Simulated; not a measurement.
Lu3P4 (Fdd2, No. 43): the geometry relaxed with DFT, PAW plane waves, pbe; the starting structure was generated, so it need not be a known form of this composition.

```cif
data_structure
_symmetry_space_group_name_H-M 'Fdd2'
_symmetry_Int_Tables_number 43
_cell_length_a 13.9258
_cell_length_b 15.1694
_cell_length_c 5.1484
_cell_angle_alpha 90.000
_cell_angle_beta 90.000
_cell_angle_gamma 90.000
_cell_volume 1087.57
loop_
_atom_site_label
_atom_site_type_symbol
_atom_site_symmetry_multiplicity
_atom_site_Wyckoff_symbol
_atom_site_fract_x
_atom_site_fract_y
_atom_site_fract_z
_atom_site_occupancy
P1 P 16 b 0.15681 0.91011 0.52805 1
P2 P 16 b 0.39203 0.98883 0.70318 1
Lu1 Lu 16 b 0.24752 0.58666 0.00605 1
Lu2 Lu 8 a 0.00000 0.00000 0.72806 1
```

Question: What will a HAADF-like image along [010] show? The image is simulated as a sum over atoms of Z^1.7, blurred by a 0.92 Å probe (no channelling). The probe carries 15 % of its weight in a tail 2.5 times as wide. The display is stretched by a gamma of 0.65; percentages refer to the linear signal. Shot noise and the speckle of an amorphous layer were added.

Answer: The columns repeat on a centred rectangular net of 2.57 × 6.96 Å (plane group c2mm). The brightest columns hold 3 Lu per repeat. The P columns make no clear peak of their own: they are too faint or too near a brighter column. The shortest distance between visible columns is 2.57 Å in projection (between Lu columns). Along the beam the structure repeats every 15.17 Å (by the cell; the image doesn't show it).

```csv
column,atoms along the beam per repeat,peak brightness
Lu,3 Lu,100 %
P,1 P,5 %
```

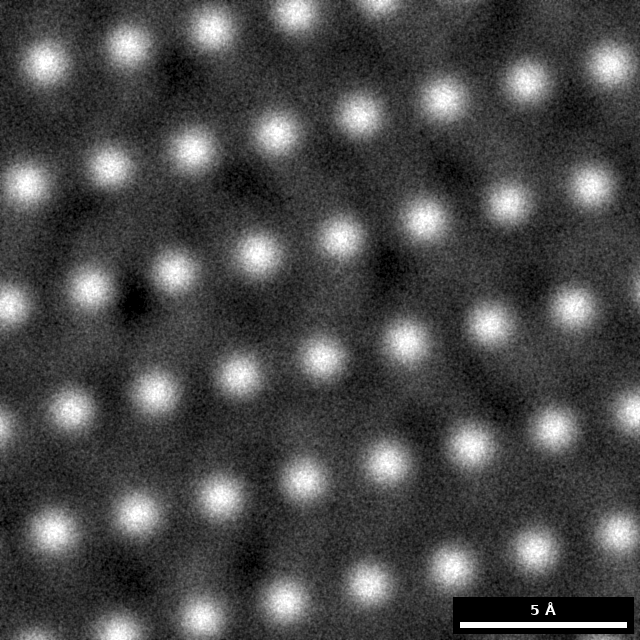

The simulated image.

Time and hardware: the run behind this (14 atoms in its input) needed 19 min of wall time on 2 threads of Arm Neoverse V1. Launch command: `dft run input.yaml --threads 2 --pin off --max-ram 3584MiB --backend cpu --events-out ev --progress --plain --runs-dir out`. The host was shared, so the time is rough. The program was a development build.
